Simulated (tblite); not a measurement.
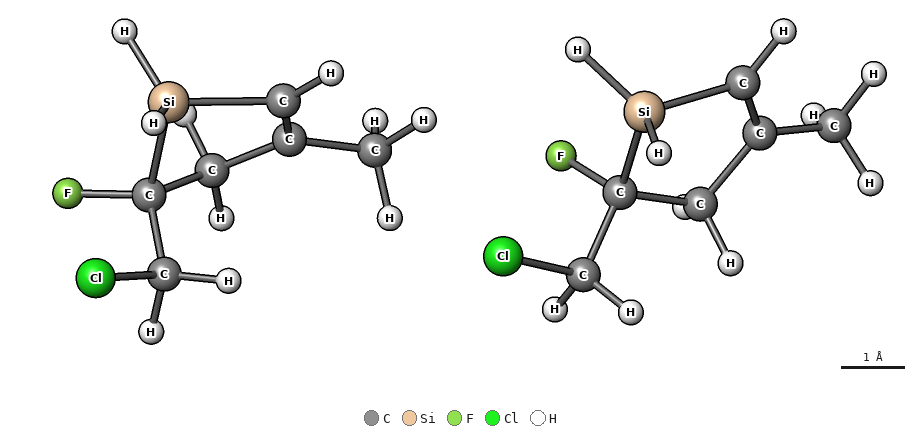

Two geometries of C$_{6}$H$_{10}$ClFSi, drawn at one scale. One is the start of a relaxation, the other its converged end. Style: ball-and-stick. Shown at a tilt.

Theory: GFN2-xTB geometry optimisation, gas phase (tblite 0.8.0). 

Question: Which of the two is the end point?

Answer: The right one is the relaxed one. Over 142 geometry steps the energy falls by 15.5 kcal/mol. An H atom moves most after the best rigid fit: 1.73 Å. By element the largest moves are H 1.73 Å, Cl 0.97 Å, F 0.86 Å, C 0.77 Å, Si 0.44 Å. Near-neighbour distances that change, for instance: C–C 1.456 → 1.506 Å, Cl–Si 3.193 → 3.243 Å, C–H 1.133 → 1.093 Å, C–C 1.473 → 1.513 Å. Bond angles that change, for instance: Si–C–C 95.8° → 107.0°, C–C–H 129.6° → 120.9°, C–C–Si 105.9° → 113.1°. Among other motions, torsion angles change about C–C by about 70°, C–Si by about 55°, C–C by about 50°. Cost: 1.1 s on 1 thread of Arm Neoverse V2, on a shared host.
